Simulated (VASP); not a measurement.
# How biaxial strain in the (001) plane changes GaSb (F-43m), part 2 of 2

Strain engineering needs slopes: what does biaxial strain in the (001) plane do to the lattice and the band edges of GaSb?

VASP 6.6.1, plane waves and PAW; the level of theory is named at each step.

So far: The structure; Relax the crystal, PBEsol; Strain along the normal, PBEsol; Band edges, HSE06 with spin-orbit coupling.

## 5. All members

Hybrid runs start from orbitals of a short PBEsol run, not shown.

The other members went through these steps as far as the tables show, with the same cutoff and, step by step, the same mesh; 27 runs are not shown. The session took 13 core hours (wall time by ranks) on a shared machine.

```
in-plane strain (%)  strain along the normal (%)  in-plane stress, tension positive (GPa)  energy above the unstrained row (meV/atom)
             -2.000                        1.751                                   -1.819                                       6.521
             -1.000                        0.859                                   -0.868                                       1.636
             -0.500                        0.421                                   -0.419                                       0.421
                  0                        0.000                                    0.002                                       0.000
              0.500                       -0.457                                    0.384                                       0.260
              1.000                       -0.928                                    0.784                                       1.230
              2.000                       -1.859                                    1.543                                       5.288
```

Slopes at zero strain, from cubics through all rows: strain ratio -0.886, stress over strain 82 GPa. For a cubic crystal strained in (001) the ratio is −2C₁₂/C₁₁.

Band edges at HSE06 with spin-orbit coupling, counted from the valence-band top at Γ, spin-orbit pairs averaged, with one row partly withheld:

```
in-plane strain (%)  gap (eV)  conduction band at Γ (eV)  Δ or X valley along z (eV)  Δ or X valley along x (eV)  L valley along [111] (eV)  L valley along [-111] (eV)  second valence level below the top (eV)  third valence level below the top (eV)
             -2.000     0.811                      0.811                       1.363                       1.034                      0.853                       0.853                                    0.149                                   0.806
             -1.000     0.770                      0.770                       1.310                       1.148                      0.886                       0.886                                    0.077                                   0.742
             -0.500         ?                          ?                       1.283                       1.203                      0.897                       0.897                                    0.039                                   0.717
                  0     0.718                      0.718                       1.257                       1.257                      0.903                       0.903                                    0.000                                   0.694
              0.500     0.652                      0.652                       1.189                       1.271                      0.867                       0.867                                    0.041                                   0.715
              1.000     0.585                      0.585                       1.118                       1.283                      0.827                       0.827                                    0.082                                   0.739
              2.000     0.446                      0.446                       0.977                       1.306                      0.739                       0.739                                    0.165                                   0.793
```

Conduction masses, in electron masses:

```
in-plane strain (%)  conduction mass at Γ, across it  L [111] mass, longitudinal  L [111] mass, transverse along [1-10]
             -2.000                            0.046                       1.557                                  0.101
             -1.000                            0.043                       1.600                                  0.097
             -0.500                            0.042                       1.577                                  0.095
                  0                            0.040                       1.607                                  0.094
              0.500                            0.039                       1.577                                  0.092
              1.000                            0.037                       1.577                                  0.091
              2.000                            0.034                       1.542                                  0.088
```

## 6. A fit to the known rows

The quantity to fit is the conduction level at Γ above the mean of the three top valence levels at HSE06 with spin-orbit coupling: 1.130, 1.043, 0.949, 0.904, 0.859, 0.766 eV in the rows shown.

Fitting a parabola to the 6 known rows (e: strain in %) gives E = − 6.17e-4 e² − 0.09122 e + 0.9503 in eV; the residuals are 9.2e-4 eV r.m.s.

At e = -0.5 this predicts 0.9958 eV.

## 7. Prediction against calculation

The calculation gives 0.9971 eV, so the prediction is 0.0013 eV too low, within twice the residual of the fit.

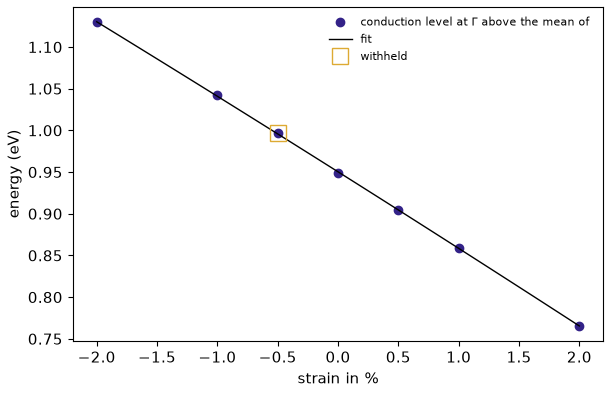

The rows, the fit and the withheld row.

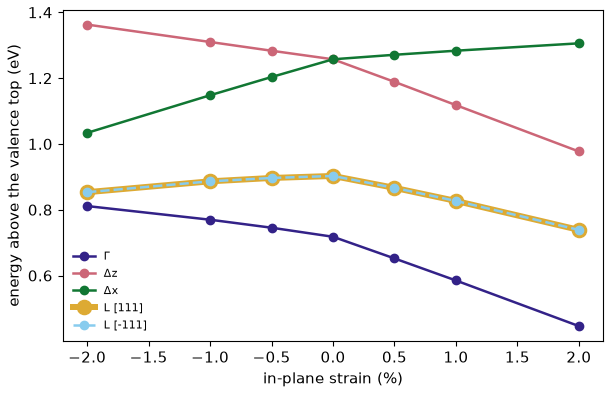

Conduction valleys at HSE06 with spin-orbit coupling.

## 8. Summary of results

```yaml
ratio_of_normal_to_in_plane_strain: -0.886
biaxial_modulus: 82 GPa
gap_of_the_unstrained_cell_hse06_with_spin_orbit_coupling: 0.72 eV
slope_at_zero_strain_of_the_conduction_level_at_gamma_above_the_mean_of_the_three_top_valence_levels_hse06_with_spin_orbit_coupling: -91 meV per %
error_of_the_predicted_row: -1.3 meV
```

**Reading.** As a check, the curvature of the energy gives 80 GPa for the same modulus (energy per volume = M × strain²), 2 % from the slope of the stress. At HSE06 with spin-orbit coupling the lowest conduction valley is Γ throughout, and the gap runs between 0.45 and 0.81 eV. The gap at PBEsol is under 0.05 eV in some or all rows and is left out; the elastic columns come from such cells and can be uneven. Hole masses are left out throughout, since the top bands are degenerate or cross in many series; of conduction masses, those of the Γ, L and (for Si and Ge under (001) strain) Δ valleys are kept where they change by under an eighth between rows. HSE06 ran on a coarser mesh than the semilocal levels. Δ or X levels are the lowest on their line, refined by a parabola unless they lie at X; the gap is read from all points sampled and can differ from the lowest valley by some meV, or by tens of meV where strain moves the valence top off Γ. Temperature, zero-point motion and excitons are left out.

Measured cost of this study's runs, whether or not they are used above (VASP, GaSb, 2 atoms, cutoff 450 eV), on shared hosts:

| run | level | k-mesh | hardware | runs | wall time |
| --- | --- | --- | --- | --- | --- |
| cell relaxation | PBEsol | 9×9×9 | 24 MPI ranks of Intel Xeon 6975P-C (Granite Rapids) | 1 | 7.4 s |
| relaxation of atoms | PBEsol | 9×9×9 | 6 MPI ranks of Intel Xeon 6975P-C (Granite Rapids) | 14 | 6 to 11 s each |
| SCF | PBEsol, spin-orbit | 4×4×4 | 6 MPI ranks of Intel Xeon 6975P-C (Granite Rapids) | 6 | 12 to 16 s each |
| SCF and bands | HSE06, spin-orbit | 4×4×4 | 6 MPI ranks of Intel Xeon 6975P-C (Granite Rapids) | 7 | 16 to 21 min each |

[Lines on the potential files, build, host, timing and source positions are cut from VASP's logs without a mark.]

[Logs are printed without paths, hosts, clocks, repeated set-up lines and the standing remarks that a program may print on its own settings, such as how far it seeks lower states.]

[Hosts, paths, dates, database ids (printed as entryN), source tags and the programs' standing remarks are cut or masked in the printed files.]

[In band tables of VASP the shares of atoms and orbitals are scaled to a sum of 1 inside the atoms' spheres.]
